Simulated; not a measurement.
C₂H₃OSi (SMILES [CH2-]C#[Si]O) (charge −1)

```xyz
7

C    -0.7691    1.2739   -0.2610
C    -0.0325    0.3314    0.3052
Si    0.9696   -0.7297    1.2642
O     1.1191   -2.1978    0.2984
H    -0.3642    2.0500   -0.9338
H    -1.8607    1.3666   -0.1244
H     1.6717   -2.7758    0.8426
```

The highest occupied orbital lies above zero, a sign that basis and functional describe the outermost electron poorly.

Computed with RKS B3LYP/6-31G*.

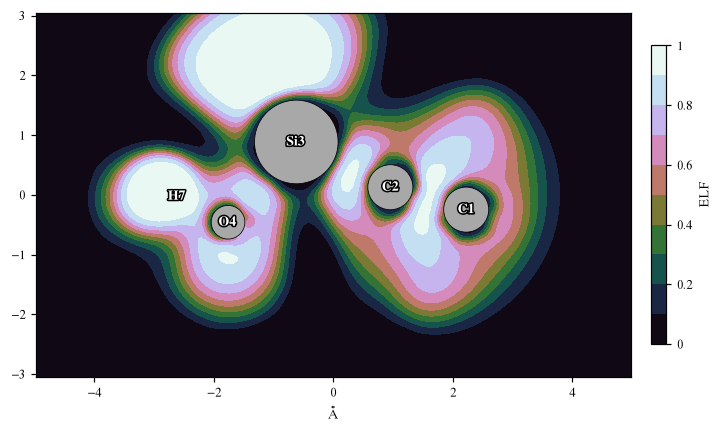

Figure 1. Electron localisation function on the plane of atoms C1, C2 and Si3. Grey discs cover the atomic cores.

> Read the bonding off the picture.

- The section cuts through C, Si, O and H sites.
- C–C (1.32 Å): the ELF peaks at about 0.90 between the atoms (a multiple bond).
- C–Si (1.75 Å): the ELF peaks at about 0.90 between the atoms; a covalent bond.
- Si–O (1.76 Å): the ELF peaks at about 0.85 between the atoms (a polar covalent bond).
- O–H (0.97 Å): the ELF climbs to about 1 towards the hydrogen, as it does in any bond to H (an ordinary covalent bond to hydrogen).
- The ELF also peaks beside O4 and Si3, away from the bonds: lone-pair regions.

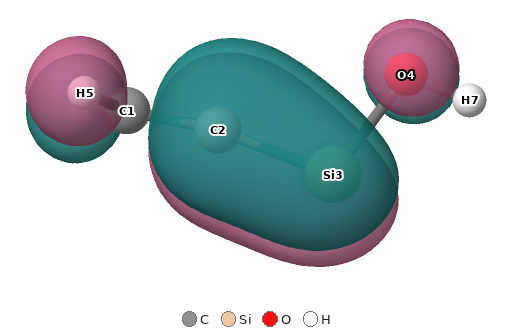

Figure 2. The HOMO at ±0.08 Å⁻³ᐟ² (teal and pink are the two phases), seen from one side.

> What is the character of this orbital?

Its weight (Hirshfeld) is mainly on C2 (about 45 %), Si3 (about 35 %), C1 (about 10 %) and O4 (about 5 %); π-bonding across C2–Si3. Its energy is 0.65 eV.

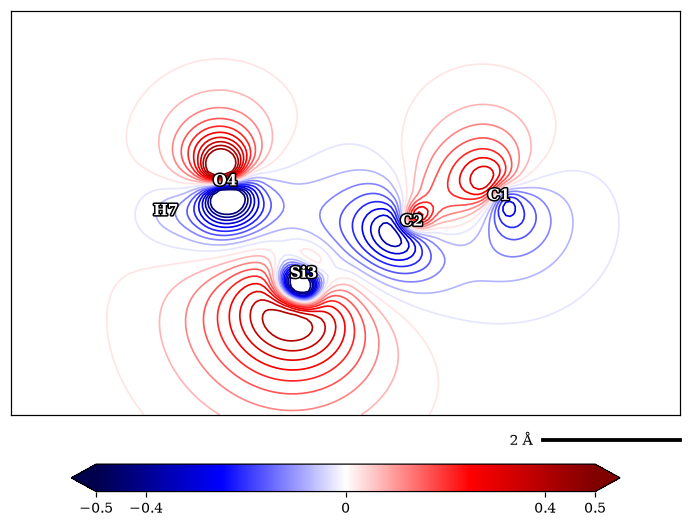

Figure 3. The HOMO−1 on the plane of atoms C2, Si3 and O4 (values in Å⁻³ᐟ²; the overall sign is arbitrary).

> Describe this orbital and give its energy.

Its weight (Hirshfeld) is mainly on Si3 (about 65 %), O4 (about 15 %), C2 (about 10 %) and C1 (about 5 %). Its energy is −0.20 eV.

The B3LYP/6-31G* relaxation behind this (7 atoms in its input) needed 20 s of wall time on one thread of Intel Xeon 6975P-C (Granite Rapids). The command was `dft run input.yaml --threads 1 --pin off --max-ram 2048MiB --backend cpu --events-out ev --progress --plain --runs-dir out`. The host was shared with other jobs. The program was a development build.
